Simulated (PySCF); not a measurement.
**CH4ClFOSi2 (SMILES F[Si]1(Cl)CO[SiH2]1) at 6 levels**

Wanted: a comparison of 6 runs (BHLYP/6-31G*, CAM-B3LYP/6-31G*, M06-2X/6-31G*, M06-L/6-31G*, TPSS/6-31G*, revPBE/6-31G*) of CH4ClFOSi2. The job is set up through a Python script.

Program for the calculation: PySCF 2.14.0.

1 further run of the same task is left out (set aside as unsound or not needed).

### 1 The molecule

The species is CH4ClFOSi2 (10 atoms), meant as a singlet with charge 0. As SMILES, `F[Si]1(Cl)CO[SiH2]1`. The coordinates come from a PBE0-D4/def2-TZVP relaxation.

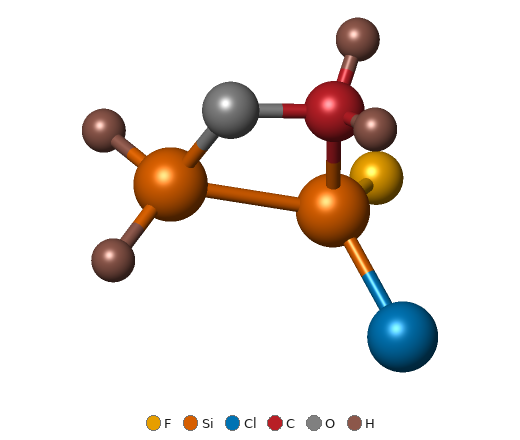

The structure, seen from a chosen angle (fluorine amber, silicon orange, chlorine blue, carbon red, oxygen grey, hydrogen brown).

### 2 The energy at BHLYP/6-31G(d) (spherical functions) (run 1)

Contents of job.py:

```python
from pyscf import gto, dft

mol = gto.M(
    atom=[
    ('F', (-0.483000, -1.805300, 1.639300)),
    ('Si', (0.350000, -0.911700, 0.616200)),
    ('Cl', (2.171000, -1.815200, 0.402300)),
    ('C', (-0.537900, -0.516200, -1.021200)),
    ('O', (-0.487400, 0.925300, -0.939200)),
    ('Si', (0.156800, 1.400700, 0.532300)),
    ('H', (-1.578100, -0.854400, -1.061300)),
    ('H', (-0.026400, -0.852000, -1.926700)),
    ('H', (-0.831200, 2.105800, 1.391800)),
    ('H', (1.349300, 2.271700, 0.369100)),
],
    max_memory=1860,
    basis='6-31g*',
    charge=0,
    spin=0,
    verbose=4,
)

ks = dft.RKS(mol)
ks.xc = 'bhandhlyp'
ks.grids.level = 5
ks.conv_tol = 1e-10
ks.kernel()
if not ks.converged:
    ks = ks.newton().run(ks.mo_coeff, ks.mo_occ)

e_final = ks.e_tot
print(f'total energy: {e_final:.8f} hartree')
```

Run with:

```console
$ OMP_NUM_THREADS=1 python job.py
```

Log:

```text
PySCF version 2.14.0

[... 80 lines left out ...]
converged SCF energy = -1254.72068078404
total energy: -1254.72068078 hartree
```

Run time: 33 s. Hardware: 1 thread of Arm Neoverse V2, shared host; peak memory 0.57 GiB.

### 3 A single-point energy at CAM-B3LYP/6-31G(d) (spherical functions) (run 2)

Contents of mol.xyz:

```xyz
10

F     -0.483000    -1.805300     1.639300
Si     0.350000    -0.911700     0.616200
Cl     2.171000    -1.815200     0.402300
C     -0.537900    -0.516200    -1.021200
O     -0.487400     0.925300    -0.939200
Si     0.156800     1.400700     0.532300
H     -1.578100    -0.854400    -1.061300
H     -0.026400    -0.852000    -1.926700
H     -0.831200     2.105800     1.391800
H      1.349300     2.271700     0.369100
```

Contents of job.py:

```python
from pyscf import gto, dft

mol = gto.M(
    atom='mol.xyz',
    verbose=3,
    max_memory=1860,
    basis='6-31g*',
)

calc0 = dft.RKS(mol)
calc0.xc = 'cam-b3lyp'
calc0.grids.level = 5
calc0.conv_tol = 1e-10
calc0.kernel()
if not calc0.converged:
    calc0 = calc0.newton().run(calc0.mo_coeff, calc0.mo_occ)

e_tot = calc0.e_tot
print('E = %.10f Eh' % e_tot)
```

Run with:

```console
$ OMP_NUM_THREADS=1 python job.py
```

Log:

```text
converged SCF energy = -1254.76479526594
E = -1254.7647952659 Eh
```

It took 62 s on 1 thread of Arm Neoverse V2, shared host; peak memory 0.57 GiB.

Runs 3 to 5 aren't shown in full; the table further down has their settings and results.

### 4 The energy at revPBE/6-31G(d) (spherical functions) (run 6)

Contents of job.py:

```python
from pyscf import gto, dft

mol = gto.M(
    atom=[
    ('F', (-0.483000, -1.805300, 1.639300)),
    ('Si', (0.350000, -0.911700, 0.616200)),
    ('Cl', (2.171000, -1.815200, 0.402300)),
    ('C', (-0.537900, -0.516200, -1.021200)),
    ('O', (-0.487400, 0.925300, -0.939200)),
    ('Si', (0.156800, 1.400700, 0.532300)),
    ('H', (-1.578100, -0.854400, -1.061300)),
    ('H', (-0.026400, -0.852000, -1.926700)),
    ('H', (-0.831200, 2.105800, 1.391800)),
    ('H', (1.349300, 2.271700, 0.369100)),
],
    max_memory=1860,
    verbose=3,
    basis='6-31g*',
)

mf = dft.RKS(mol, xc='revpbe')
mf.grids.level = 5
mf.conv_tol = 1e-10
mf.kernel()
if not mf.converged:
    mf = mf.newton().run(mf.mo_coeff, mf.mo_occ)

energy = mf.e_tot
print('Final energy', energy)
```

Run with:

```console
$ OMP_NUM_THREADS=1 python job.py
```

Log:

```text
converged SCF energy = -1254.52924422072
Final energy -1254.5292442207192
```

Run time: 38 s. Hardware: 1 thread of Arm Neoverse V2, shared host; peak memory 0.57 GiB.

### 5 Overview of the runs

```tsv
run	level	energy (Eh)	dipole moment (D)	HOMO energy (eV)	LUMO energy (eV)	wall time
1	BHLYP/6-31G* (spherical functions)	-1254.720681	0.62	-9.06	0.45	33 s
2	CAM-B3LYP/6-31G* (spherical functions)	-1254.764795	0.62	-9.22	0.60	62 s
3	M06-2X/6-31G* (spherical functions)	-1254.666089	0.68	-9.02	0.31	64 s
4	M06-L/6-31G* (spherical functions)	-1254.780277	0.70	-7.03	-0.92	68 s
5	TPSS/6-31G* (spherical functions)	-1254.902757	0.59	-6.85	-1.16	70 s
6	revPBE/6-31G* (spherical functions)	-1254.529244	0.62	-6.65	-1.25	38 s
```

### 6 Results

```
            quantity           value
 run 6: total energy  -1254.52924 Eh
run 6: dipole moment          0.62 D
  run 6: HOMO energy        -6.65 eV
  run 6: LUMO energy        -1.25 eV
run 6: HOMO–LUMO gap         5.40 eV
```

The dipole moment (its size) runs from 0.59 D (TPSS/6-31G*) to 0.70 D (M06-L/6-31G*). The HOMO–LUMO gap runs from 5.40 eV (revPBE/6-31G*) to 9.82 eV (CAM-B3LYP/6-31G*). Totals of different functionals can't be ranked against each other. All runs together took 5.6 min, the longest 70 s.
